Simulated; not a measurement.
# Lattice dynamics of HfO2 (model cell, started as fluorite), part 2 of 2

The cell of HfO2 (model cell, started as fluorite) is at rest. What are its phonons? After the zone centre comes a 4×4×4 q mesh on a 8×8×8 k mesh.

DFT PBE, scalar-relativistic, plane waves, PAW; PAW set soft_1.

So far. Step 2 (Linear response at the zone centre): Before it was imposed, the acoustic sum rule was missed by 1.1e-4 eV/Å² and the charge sum rule by 3.8e-5 e. Small misses are needed for a sound result but don't prove that mesh and cutoff are converged. The lowest optical mode is real, 216 cm⁻¹.

## Step 3: The dispersion

Stability and thermal properties need the whole zone. Linear response on a 4×4×4 q mesh gives force constants as far as a supercell of that size would, and the tensors from the zone-centre run are typed in so that the long-range dipole term is interpolated apart.

input.yaml

```yaml
crystal:
  lattice:
    - [0.0, 2.5490453536, 2.5490453536]
    - [2.5490453536, 0.0, 2.5490453536]
    - [2.5490453536, 2.5490453536, 0.0]
  atoms:
    - { symbol: Hf, position: [0.0, 0.0, 0.0] }
    - { symbol: O, position: [0.25, 0.25, 0.25] }
    - { symbol: O, position: [0.75, 0.75, 0.75] }
kpoints:
  mp_grid: { grid: [8, 8, 8] }
hamiltonian:
  xc: pbe
  pseudopotentials: { kind: paw, paw: { folder: soft_1 } }
scf:
  occupations: { method: fixed }
output:
  eigenvalues: true
phonons:
  method: dfpt
  qmesh: [4, 4, 4]
  temperatures: { t_max: 1000, t_step: 50 }
  qpath:
    path:
      - [[0.0, 0.0, 0.0], [0.5, 0.0, 0.5], [0.625, 0.25, 0.625]]
      - [[0.375, 0.375, 0.75], [0.0, 0.0, 0.0], [0.5, 0.5, 0.5], [0.5, 0.25, 0.75], [0.5, 0.0, 0.5]]
    npoints: 10
  non_analytic_term:
    high_frequency_dielectric_tensor: [[5.304, 0.0, 0.0], [0.0, 5.304, 0.0], [0.0, 0.0, 5.304]]
    born_effective_charges:
      - { species: Hf, tensor: [[5.5447, 0.0, 0.0], [0.0, 5.5447, 0.0], [0.0, 0.0, 5.5447]] }
      - { species: O, tensor: [[-2.7723, 0.0, 0.0], [0.0, -2.7723, 0.0], [0.0, 0.0, -2.7723]] }
      - { species: O, tensor: [[-2.7723, 0.0, 0.0], [0.0, -2.7723, 0.0], [0.0, 0.0, -2.7723]] }
    source: "zone-centre run at this cell"
```

On the command line:

```
$ dft run input.yaml --threads 4 --pin off --max-ram 16384MiB --backend cpu --events-out ev --progress --plain --runs-dir out
```

Numbers of over 12 decimals in the logs are rounded to 6 here.

The log of the run:

```text
Warning: phonons: the dynamical matrix that this run interpolates holds no multipole term above the dipole-dipole one, and a site of this crystal is no centre of inversion, so its interpolated transverse optical and acoustic branches and sound speeds can stay off near Gamma, and the density of states and the thermodynamics with them. What a run solves at a wave vector of phonons.qpoints, Gamma apart, where the deck admits one, is free of this, and under fd what a larger phonons.supercell samples
[...]
Crystal: 3 atoms, lattice volume = 33.126 Å³
Basis set: ecut = 420 eV, 645 PW (Γ), exchange–correlation on 50×50×50 points (8 copies of the dense FFT grid, shifted against one another)
Bands: 23, of which v1, the nominal top of the filled ones, is band 19 counted from 1 (18 counted from 0)
Symmetry: 48 space group operations
k-points: 29 of 512
[...]
SCF iter   1: F=—  HF=-16862.742437 eV  |F-HF|=—  |Δ(HF+E_count)|=         —  Δρ=8.52e-2  dr2=1.75e0  ethr=3.10e-3  ⟨swp⟩=4.0  Hψ=2193  notcnv=0  defer=57
[...]
SCF iter  10: F=-16862.256693 eV  HF=-16862.256693 eV  |F-HF|=7.28e-12  |Δ(HF+E_count)|=  2.18e-11  Δρ=2.10e-8  dr2=8.07e-14  ethr=1.00e-12  ⟨swp⟩=7.6  Hψ=3946  notcnv=0
SCF 1 converged in 10 iterations: F = -16862.256693 eV  dr2 = 8.07e-14
[...]
NSCF: frozen V_eff on 29 k-points
[...]
DFPT response loops at q = (0, 0, 0) (fractional): preconditioner auto → none (the input reference at scf.mixing.eps_inf says where Resta's filter doesn't serve); β = 0.50; Broyden in place of MSR1
[...]
SCF converged after 10 iterations
Free energy (F): -16862.256693 eV
[...]
Internal energy: -16862.256693 eV  (E = F + TS)
E sigma→0 (E₀):  -16862.256693 eV
Fermi energy:    14.511796 eV
[...]
--- Band table (eV; the first three rows and the last of 29) ---
  k-point 0: bands = [... 15 lower, 9.2199, 13.9012, 13.9012, 13.9012, 18.3602, 18.3602, 20.1645, 24.7399]
  k-point 1: bands = [... 15 lower, 9.6373, 13.4415, 13.6224, 13.6224, 18.6372, 18.6372, 20.7761, 24.0668]
  k-point 2: bands = [... 15 lower, 10.6007, 12.5306, 13.1089, 13.1089, 19.0529, 19.0529, 21.4342, 23.5557]
  k-point 28: bands = [... 15 lower, 11.9564, 11.9564, 13.0966, 14.3078, 19.2658, 19.5959, 21.4549, 21.4549]
--- Phonons (Γ-DFPT): 2 representative perturbations + reference (Σ response iterations 7) ---
  ASR residual: 1.717e-5 → 0.000e0 eV/Å²; symmetrization residual: 1.100e-7 eV/Å²
  ASR residual per site (eV/Å²): 1.72e-5 1.59e-5 1.59e-5
  Γ frequencies (cm⁻¹): 0.00 0.00 0.00 216.31 216.31 216.31 563.55 563.55 563.55
--- Phonons (arbitrary-q DFPT): 8 irreducible q on the 4×4×4 mesh ---
  q = [0.0000, 0.0000, 0.0000] (star 1, of the zone-centre solve; hermiticity 2.09e-8, symmetrization 1.74e-12): -0.00 -0.00 0.00 216.31 216.31 216.31 563.55 563.55 563.55
  q = [0.0000, 0.0000, 0.2500] (star 8, 2 solved perturbations on 288 of 512 k-point pairs; hermiticity 8.87e-8, symmetrization 3.76e-12): 73.06 73.06 141.23 303.00 303.00 523.09 538.70 538.70 591.26
[...]
q = [0.0000, 0.2500, 0.2500] (star 6, 4 solved perturbations in 528 linear systems a pass and spin channel, the states on 164 of 512 k-point pairs; hermiticity 6.56e-8, symmetrization 3.60e-13): 71.51 71.51 193.07 230.71 230.71 416.31 559.18 559.18 639.30
[...]
sum rule: each row above includes the acoustic sum rule's correction from the zone centre's row sums; it moved no ω² by more than (0.52 cm⁻¹)²
  mesh force constants: q→R imaginary residual 6.10e-18; ASR residual 1.717e-5 → 0.000e0 eV/Å²; symmetrization residual 5.329e-15 eV/Å²
  interpolated dispersion: 63 rows × 9 modes
  density of states and harmonic sums: on the 24×24×24 q-mesh, interpolated from the force constants of a 4×4×4 supercell (with the dipole–dipole term of supplied tensors)
  largest difference from the sums on the solved wave vectors: F 1.41e-2 eV, S 1.77e-5 and C_V 5.94e-6 eV/K
  zero-point energy: 0.185930 eV/cell   skipped modes (ω ≤ 0): 69, of them read as no rigid motion or as one in doubt: 66 (1.456e-1 modes/cell left out, lowest -230.14 cm⁻¹)   left out of the sums: 1.62e-2 of the cell's modes: C_V's classical limit lies that fraction below 3 k_B per atom; for a crystal, a wire or a layer, F and S can be off by more, and a phonons.interpolated_qmesh denser along its periods is the remedy for the sampling
```

Wall time 2.3 min (4 threads of Arm Neoverse V1, shared host); peak memory 1.3 GiB.

This step gave:

```yaml
sum_rule_residual_before_enforcement: 1.72e-5 eV/Å²
lowest_frequency_on_the_path: -230.1 cm⁻¹
highest_frequency_on_the_path_or_at_a_solved_wavevector: 676.1 cm⁻¹
lowest_mode_on_the_q_mesh_acoustic_modes_at_gamma_apart: -230.1 cm⁻¹
```

Frequencies (cm⁻¹) solved at each irreducible wavevector; negative means imaginary. Frequencies by wavevector, by row:

```tsv
q in reciprocal lattice units	star	mode 1	mode 2	mode 3	mode 4	mode 5	mode 6	mode 7	mode 8	mode 9
0 0 0	1	0	0	0	216.3	216.3	216.3	563.5	563.5	563.5
0 0 0.25	8	73.1	73.1	141.2	303	303	523.1	538.7	538.7	591.3
0 0 -0.5	4	82	82	183.4	388.2	388.2	488.4	498.1	498.1	573.8
0 0.25 0.25	6	71.5	71.5	193.1	230.7	230.7	416.3	559.2	559.2	639.3
0 0.25 -0.5	24	85.2	114.9	180.4	247.8	328.9	331.8	528	553.7	640.1
0 0.25 -0.25	12	82.7	111.3	184.2	197.1	411.4	440.5	459.8	569	614.8
0 -0.5 -0.5	3	-230.1	89.3	89.3	249	285.5	285.5	546.6	546.6	676.1
0.25 -0.5 -0.25	6	-89.3	92.6	179.4	179.4	213.3	448.6	448.6	588.6	648.7
```

Interpolated from a 4×4×4 q mesh, with the LO-TO term (at Γ the limit along the path; where Γ stands inside the path, tables give the limit on arrival). The phonon branches at the labelled points (cm⁻¹):

```tsv
point	branch 1	branch 2	branch 3	branch 4	branch 5	branch 6	branch 7	branch 8	branch 9
Γ	0	0	0	216	216	564	564	564	603
X	-230	89	89	249	286	286	547	547	676
U	-120	85	144	203	314	350	521	558	656
jump to K	-120	85	144	203	314	350	521	558	656
Γ	0	0	0	216	216	564	564	564	603
L	82	82	183	388	388	488	498	498	574
W	-89	93	179	179	213	449	449	589	649
X	-230	89	89	249	286	286	547	547	676
```

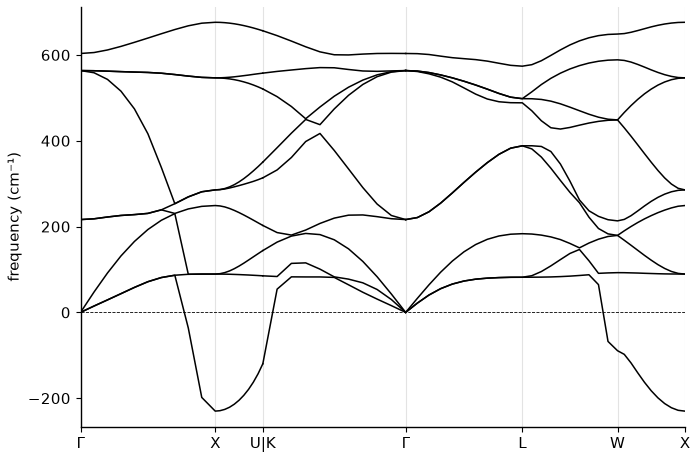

Phonon branches along the path.

The phonon density of states has structure finer than the step of the table below, so its rows give means over 50 cm⁻¹, whole bins alone (the curve runs from -235 to 675 cm⁻¹). Peaks (cm⁻¹: height): 85.0: 0.0852, 175.0: 0.0288, 555.0: 0.0391.

Tetrahedra on a 24×24×24 mesh, mean over bins of 10 cm-1. Interpolated from a 4×4×4 q mesh. Table of phonon density of states by wavenumber; means over each step:

```tsv
wavenumber (cm⁻¹)	phonon density of states (1/cm⁻¹/cell)
-200	5.0e-4
-150	7.7e-4
-100	7.6e-4
-50	5.7e-4
0	7.0e-4
50	0.00591
100	0.0309
150	0.0124
200	0.0145
250	0.0142
300	0.0110
350	0.00982
400	0.00957
450	0.00747
500	0.0131
550	0.0255
600	0.0117
650	0.0104
```

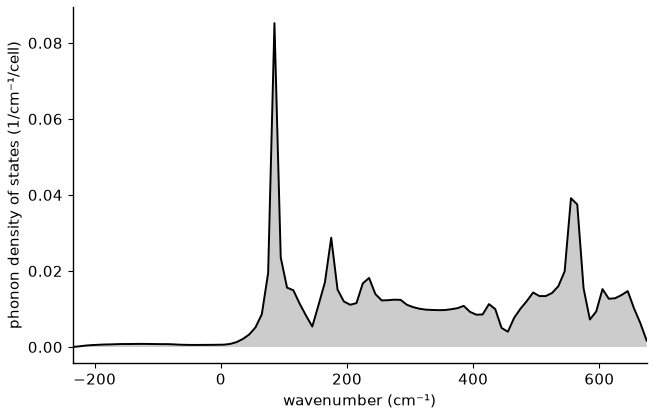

Phonon density of states, plotted against wavenumber.

The partial phonon density of states has structure finer than the step of the table below, so its rows give means over 50 cm⁻¹, whole bins alone (the curve runs from -236 to 706 cm⁻¹). Peaks (cm⁻¹: height): Hf 84.0: 0.0585, 172.9: 0.0199; O 232.1: 0.0127, 557.8: 0.0372, 640.7: 0.0137.

Phonopy on the run's constants, 19x19x19 mesh, Gaussian sigma 6.7 cm-1. Interpolated from a 4×4×4 q mesh. Partial phonon density of states against wavenumber; means over each step; values in 1/cm⁻¹/cell:

```tsv
wavenumber (cm⁻¹)	Hf	O
-200	8.9e-7	5.5e-4
-150	1.6e-5	8.3e-4
-100	5.4e-5	8.7e-4
-50	2.5e-5	2.8e-4
0	1.4e-4	1.5e-4
50	0.00657	0.00103
100	0.0279	0.00156
150	0.0108	0.00160
200	0.0105	0.00445
250	0.00227	0.0118
300	5.7e-4	0.0103
350	2.8e-4	0.00959
400	1.5e-4	0.00933
450	9.2e-5	0.00760
500	2.4e-5	0.0129
550	4.5e-5	0.0250
600	4.2e-4	0.0118
650	1.2e-4	0.0102
```

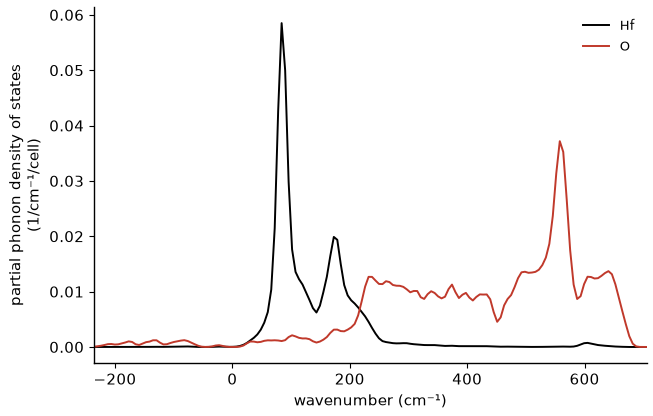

Partial phonon density of states, plotted against wavenumber.

Symmetry leaves 8 wavevectors to solve. The lowest mode among them, the acoustic zeros apart, lies at q = (0, -0.5, -0.5) and is imaginary, 230.1i cm⁻¹, so the energy falls along it.

## Step 4: What came out

```yaml
space_group_within_0p01_a: Fm-3m
volume_per_atom: 11.0 Å³
gap_on_the_k_mesh: 3.75 eV
highest_optical_mode_at_the_zone_centre_no_lo_to_term: 564 cm⁻¹
top_of_the_zone_centre_spectrum_with_the_field: 603 cm⁻¹
lowest_optical_zone_centre_mode: 216 cm⁻¹
mean_high_frequency_dielectric_constant: 5.30
mean_static_dielectric_constant: 41.3
largest_born_charge_third_of_the_trace: 5.54 e
lowest_mode_on_the_q_mesh_acoustic_modes_at_gamma_apart: -230 cm⁻¹
highest_frequency_on_the_path_or_at_a_solved_wavevector: 676 cm⁻¹
imaginary_modes_on_the_4x4x4_q_mesh: yes
```

**Reading.** Modes are clearly imaginary (beyond 10i cm⁻¹) at 2 of the 8 irreducible wavevectors, most at q = (0, -0.5, -0.5) (230.1i cm⁻¹), so this structure is not a minimum of the energy. Without the field, the optical modes at Γ span 216 to 564 cm⁻¹. The highest mode in this list at Γ, 563.5 cm⁻¹, is mostly motion of O (100 % of the kinetic energy). With the macroscopic field of the longitudinal modes the top of the zone-centre spectrum lies at 603 cm⁻¹, against 564 cm⁻¹ without it. Lattice motion raises the mean dielectric constant from 5.304 to 41.27. The strongest infrared line is at 216 cm⁻¹. The program warns that the interpolation holds no quadrupole term, so branches close to Γ can be off in this crystal. Spin-orbit coupling is left out, which can matter for the heavy elements here. The starting cell was built on a prototype and not taken from a measurement, so the phase need not exist. These are harmonic frequencies at zero temperature: anharmonic shifts, linewidths and thermal expansion are left out.

[Logs are printed without paths, hosts, clocks, repeated set-up lines and the standing remarks that a program may print on its own settings, such as how far it seeks lower states.]

[Hosts, paths, dates, database ids (printed as entryN), source tags and the programs' standing remarks are cut or masked in the printed files.]
